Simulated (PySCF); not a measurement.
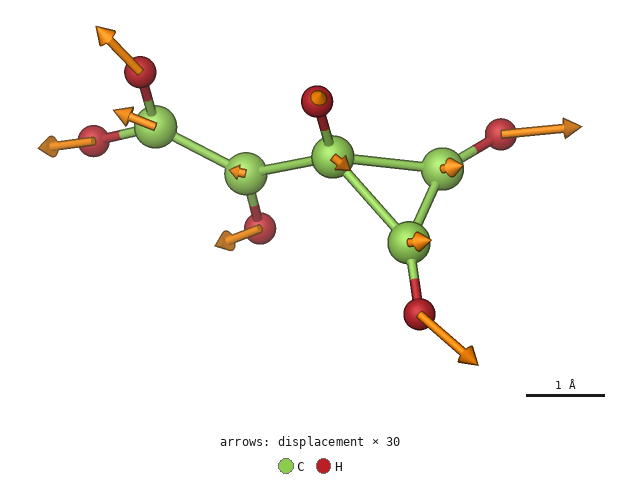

This is a relaxation of C5H6. The starting structure is drawn; orange arrows show the displacements, 30 times their true length. The two geometries are superimposed by the best rigid fit.

Style: ball-and-stick. Shown from a free direction.

The start comes from GFN2-xTB.

These are results of PBE0-D3(BJ)/def2-SVP geometry optimisation, gas phase (PySCF), not measurements. 

**Atoms of which element are displaced furthest, and by how much?**

Hydrogen: up to 0.036 Å, against 0.020 Å for carbon.

**What did the optimiser do to the structure, and how much energy did it gain?**

The energy falls by 5.07 kJ/mol in 4 geometry steps. Largest force component: 0.99 eV/Å at the start, 0.0079 eV/Å at the end. The largest moves after the best rigid fit, 0.036 Å, are those of H atoms. Largest moves by element: H 0.036 Å, C 0.020 Å. Near-neighbour distances that change, for instance: C–H 1.062 → 1.087 Å, C–H 1.083 → 1.098 Å, C–C 1.323 → 1.336 Å, C–C 1.471 → 1.481 Å. The run took about 14 core-seconds on a shared host.
